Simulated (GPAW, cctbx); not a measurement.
# Spherical atoms fitted to a bonded crystal: YSi₂

YSi₂ in the hexagonal space group P6/mmm, a = 4.072 Å and c = 4.013 Å. X-ray intensities were simulated from a density by PBE in GPAW (a 450 eV cutoff and 7 × 7 × 6 k-points), with known thermal motion and noise (60,000 counts for the strongest reflection, and 0.5 % on top), and then refined in cctbx with spherical atoms, as is usual. The goodness of fit tells how far the misfit exceeds the noise, for three ranges of the data; d is the spacing of the reflecting planes.

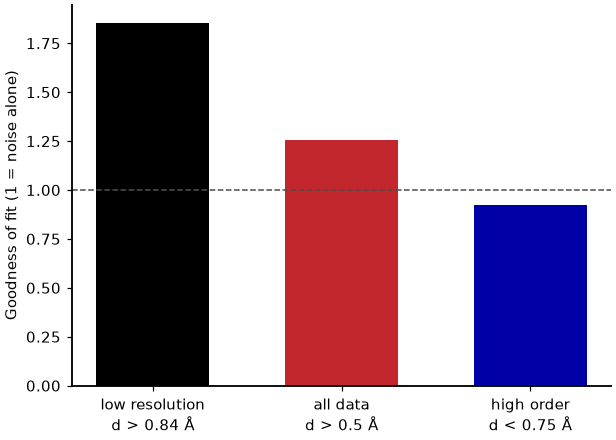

With the low-resolution data alone the goodness of fit is 1.9, with the high-order data 0.9. Electrons moved by bonding scatter mostly to low angles, and spherical atoms can't follow them there. In all three fits the displacement parameters stay within 5 % or three standard uncertainties of the true ones.

The structure is taken as given: this run doesn't tell whether it is the form that the compound takes at room conditions.

Measured cost of the runs behind these results (YSi2), on shared hosts:

| program | run | level | atoms | k-mesh | cutoff | hardware | runs | wall time |
| --- | --- | --- | --- | --- | --- | --- | --- | --- |
| GPAW | SCF and density | PBE | 3 | 6×7×7 | 450 eV | 4 MPI ranks of Arm Neoverse V2 | 1 | 4.3 s |
| cctbx | simulated reflections | – | – | – | – | 1 thread of Arm Neoverse V2 | 1 | 0.2 s |
| cctbx | refinement | – | – | – | – | 1 thread of Arm Neoverse V2 | 3 | 0.27 to 0.28 s each |

Each time is that of one step. Some steps read the files of earlier runs, which need not all be listed here.
